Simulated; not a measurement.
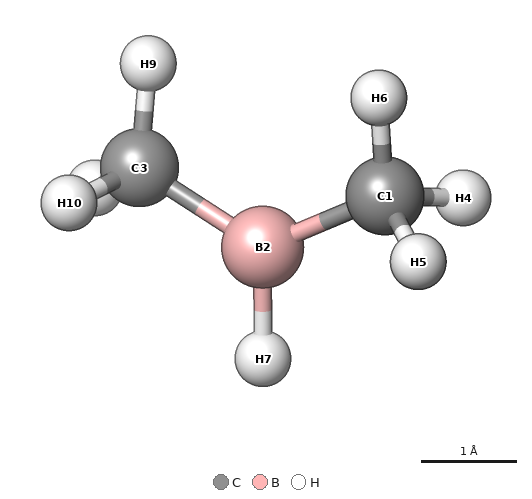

C2H7B, before the relaxation. The picture is a ball-and-stick view, seen at a tilt.

The start comes from PBE-D4/def2-SVP.

Method: RKS PBE0-D4/def2-TZVP.

Input file:
```yaml
crystal:
  periodic: [false, false, false]
  atoms:
    - {symbol: C, position_ang: [-0.901160, 0.872691, -0.595679]}
    - {symbol: B, position_ang: [0.076510, -0.340494, -0.426191]}
    - {symbol: C, position_ang: [0.856615, -0.685437, 0.887024]}
    - {symbol: H, position_ang: [-1.918007, 0.447337, -0.777313]}
    - {symbol: H, position_ang: [-0.683207, 1.449085, -1.521888]}
    - {symbol: H, position_ang: [-0.969882, 1.565882, 0.266594]}
    - {symbol: H, position_ang: [0.258554, -1.058970, -1.403057]}
    - {symbol: H, position_ang: [0.923596, -1.775369, 1.087084]}
    - {symbol: H, position_ang: [0.527697, -0.150035, 1.800238]}
    - {symbol: H, position_ang: [1.912483, -0.375891, 0.686087]}
basis:
  gaussian: {orbitals: def2-TZVP}
hamiltonian: {xc: pbe0, dispersion: d4}
relax: {f_tol: 0.005, max_steps: 150}
```

What does the optimiser find from here?

The energy falls by 3.60 kJ/mol in 11 accepted moves (12 points after the start). Largest force component: 0.53 eV/Å at the start, 0.0031 eV/Å at the end. The line search rejected the trial step at point 3 of the run, counted from 0. The largest move after the best rigid fit is that of H4, 0.19 Å. Largest moves by element: H 0.19 Å, B 0.04 Å, C 0.04 Å. Some distances before and after: B2–H7 1.226 → 1.204 Å, C1–H5 1.112 → 1.093 Å, C1–H4 1.117 → 1.102 Å, B2–C3 1.566 → 1.557 Å. Among the angles between lasting bonds that change: B2–C1–H5 111.6° → 113.7°.

Final geometry:

```xyz
10

C    -0.8670    0.8745   -0.6071
B     0.1046   -0.3336   -0.4565
C     0.8267   -0.6937    0.8757
H    -1.8802    0.4418   -0.5870
H    -0.7933    1.3792   -1.5738
H    -0.8210    1.6092    0.2000
H     0.3094   -1.0245   -1.4214
H     0.9331   -1.7685    1.0428
H     0.4145   -0.2176    1.7684
H     1.8565   -0.3179    0.7618
```

The end point in the same view:

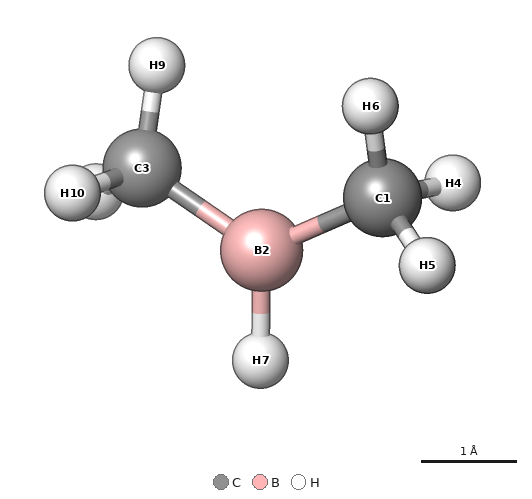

Time and hardware: the PBE0-D4/def2-TZVP relaxation behind this (10 atoms in its input) took 31 s of wall time on 2 threads (processor not recorded). The program was a development build.
